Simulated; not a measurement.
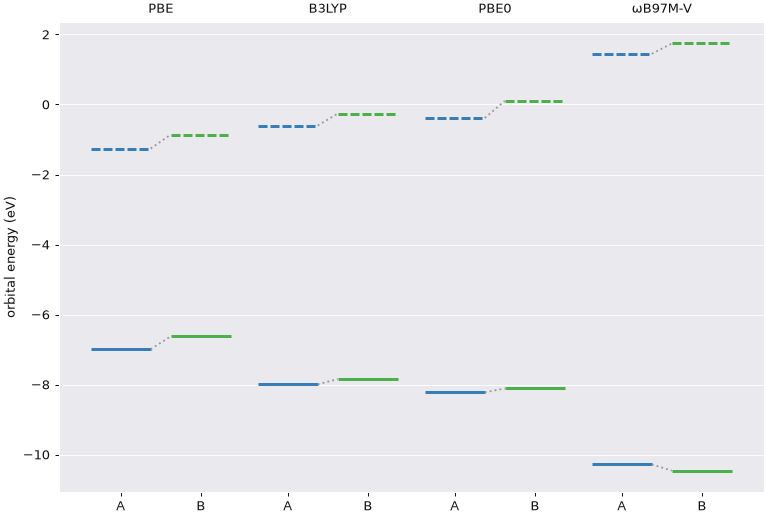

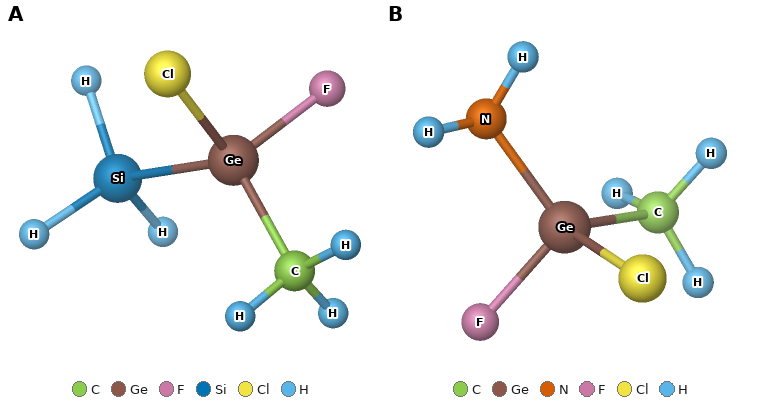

One change: A, CH₆ClFGeSi (SMILES [CH3][Ge@@]([F])([SiH3])[Cl]), becomes B, CH₅ClFGeN (SMILES [CH3][Ge@@]([NH2])([F])[Cl]). SiH₃ on Ge is replaced by NH₂. HOMO (solid) and LUMO (dashed) computed in def2-TZVPP at PBE0-D4/def2-TZVP geometries, both minima by their frequencies, gas phase. Empty levels above zero depend strongly on the basis.

**What does the change do to HOMO and LUMO?**

PBE: the HOMO rises by 0.37 eV, the LUMO rises by 0.40 eV, and the separation goes from 5.73 to 5.76 eV. B3LYP: the HOMO rises by 0.15 eV, the LUMO rises by 0.34 eV, and the separation goes from 7.39 to 7.58 eV. PBE0: the HOMO rises by 0.11 eV, the LUMO rises by 0.49 eV, and the separation goes from 7.84 to 8.21 eV. ωB97M-V: the HOMO falls by 0.18 eV, the LUMO rises by 0.30 eV, and the separation goes from 11.73 to 12.20 eV.

**Do the functionals agree on the effect?**

Not on every direction; the HOMO shift lies between −0.18 and 0.37 eV and the LUMO shift between 0.30 and 0.49 eV, while the separations themselves differ by up to 6.4 eV between functionals.
